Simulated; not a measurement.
**ClH5N2Si2: density, localisation and related maps**

```yaml
atoms:
  - { symbol: N, position_ang: [-0.6218, -1.7176, -1.3785] }
  - { symbol: Si, position_ang: [0.7362, -0.8456, -0.6813] }
  - { symbol: Cl, position_ang: [0.9199, 1.1256, -1.6169] }
  - { symbol: N, position_ang: [0.0044, -0.2989, 0.8846] }
  - { symbol: Si, position_ang: [-0.0536, 1.1602, 1.7681] }
  - { symbol: H, position_ang: [-1.4743, -1.2077, -1.6278] }
  - { symbol: H, position_ang: [-0.4081, -2.4015, -2.1049] }
  - { symbol: H, position_ang: [-0.4461, -1.0968, 1.3507] }
  - { symbol: H, position_ang: [0.8444, 2.2317, 1.2858] }
  - { symbol: H, position_ang: [-0.0512, 0.9771, 3.2505] }
```

Level of theory: RKS BLYP-D4/def2-mTZVP.

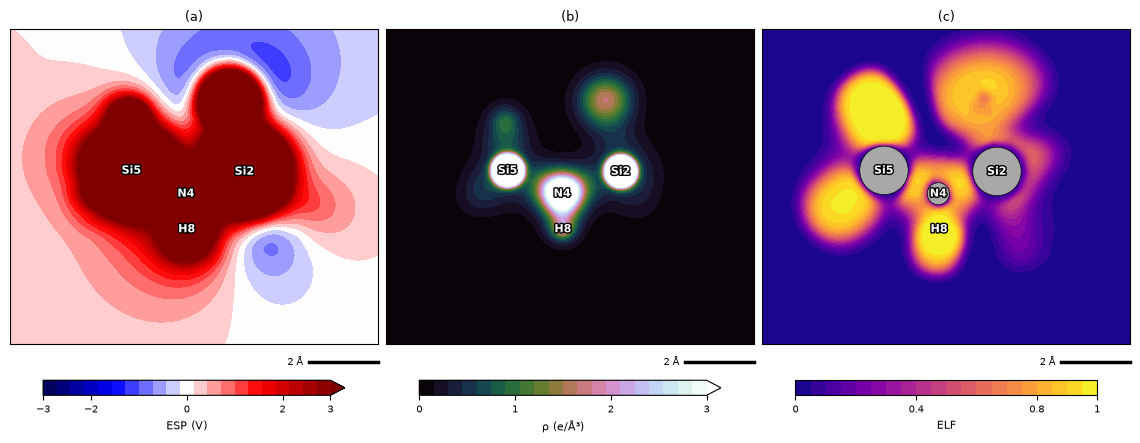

Figure 1. (a) electrostatic potential; (b) electron density; (c) electron localisation function on the plane of atoms Si5, N4 and H8. Grey discs cover the atomic cores in the ELF map.

**Interpret the plot.**

- The plane passes through Si, N and H nuclei.
- Si–N (1.71 Å): the density is about 1.1 e/Å³ at the midpoint; the ELF peaks at about 0.90 between the atoms, as expected for a shared but strongly polarised pair.
- N–H (1.03 Å): ρ is about 2.7 e/Å³ halfway; the ELF climbs to about 1 towards the hydrogen, as it does in any bond to H (an ordinary covalent bond to hydrogen).
- Si–N (1.81 Å): ρ is about 0.89 e/Å³ halfway; the ELF peaks at about 0.90 between the atoms; a shared but strongly polarised pair.
- The ELF also peaks beside Cl3, away from the bonds: lone-pair regions.
- In this plane, outside the dense part of the molecule, the potential is most negative (−1.1 V) near Cl3, which lies off the plane.

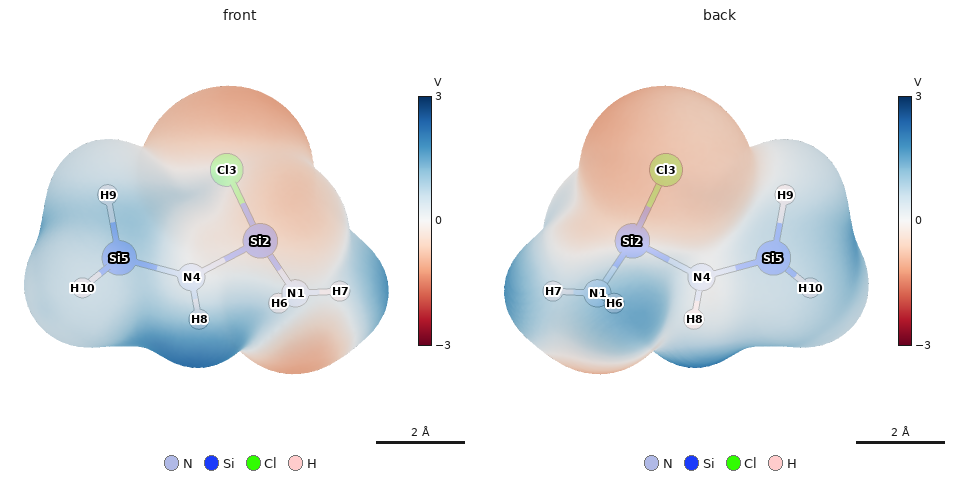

Figure 2. The electrostatic potential painted on the density surface at 0.002 e/bohr³, seen from the front and from behind; red is negative and blue positive.

**Which sites attract a positive test charge, and which a negative one?**

A positive charge is drawn to the negative regions and a negative charge to the positive ones. The most negative region (about −1.1 V, or −25 kcal/mol for a unit charge) lies over N1 and Cl3, the most positive (about +2.2 V, or +51 kcal/mol for a unit charge) over H8.

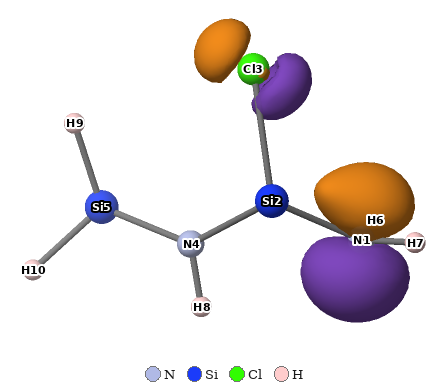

Figure 3. The HOMO−1 at ±0.2 Å⁻³ᐟ² (orange and purple are the two phases), seen at a tilt.

**What is the character of this orbital?**

Its weight (Hirshfeld) is mainly on N1 (about 60 %), Cl3 (about 20 %) and Si2 (about 10 %). Its energy is −5.96 eV.

Timing: the BLYP-D4/def2-mTZVP relaxation behind this (10 atoms in its input) took 2.2 min on 2 threads of Arm Neoverse V1, with a peak memory of 0.24 GiB. Launch command: `dft run input.yaml --threads 2 --pin off --max-ram 3072MiB --backend cpu --events-out ev --progress --plain --runs-dir out`. The host was shared, so the time is rough. The program was a development build.
